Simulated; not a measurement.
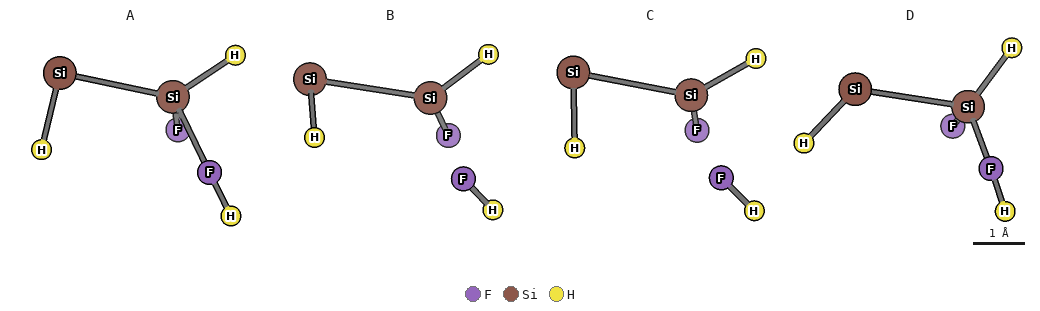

4 geometries from one relaxation of Si2H3F2 (charge +1), in shuffled order. Style: ball-and-stick. Shown at a tilt.

It is one of the separated reactants of a reaction.

All numbers below come from RKS PBE-D4/def2-SVP. Set-up: force threshold 0.03 eV/Å; at most 250 steps.

Question: Order the frames from highest to lowest energy.

Answer: D, A, C, B. They are steps 0, 3, 7, 22, at +259.8 kJ/mol, +20.0 kJ/mol, +3.48 kJ/mol relative to the last. An H atom moves most after the best rigid fit: 0.80 Å. Largest moves by element: H 0.80 Å, Si 0.79 Å, F 0.37 Å. Near-neighbour distances that change, for instance: F–Si 1.566 → 2.029 Å, H–Si 1.480 → 1.546 Å, F–Si 1.566 → 1.624 Å, F–H 0.910 → 0.957 Å. Among the angles between lasting bonds that change: Si–Si–H 121.2° → 84.7°, Si–Si–H 113.6° → 129.1°, F–Si–Si 101.0° → 112.9°. Groups turn about Si–Si by about 60°. After 18 accepted moves (22 points after the start) the energy has fallen by 259.8 kJ/mol. Largest force component: 6.6 eV/Å at the start, 0.0065 eV/Å at the end. The line search rejected the trial steps at points 6, 11, 18, 21 of the run. The forces were under the threshold at step 19, but the run went on from there.

Run time: the run behind this (7 atoms in its input) needed 26 s (wall time) on 2 threads of Arm Neoverse V1. Launch command: `dft run in.yaml --threads 2 --pin off --events-out ev --progress --plain --max-ram 4352MiB`. The host was shared, and the program was a development build.
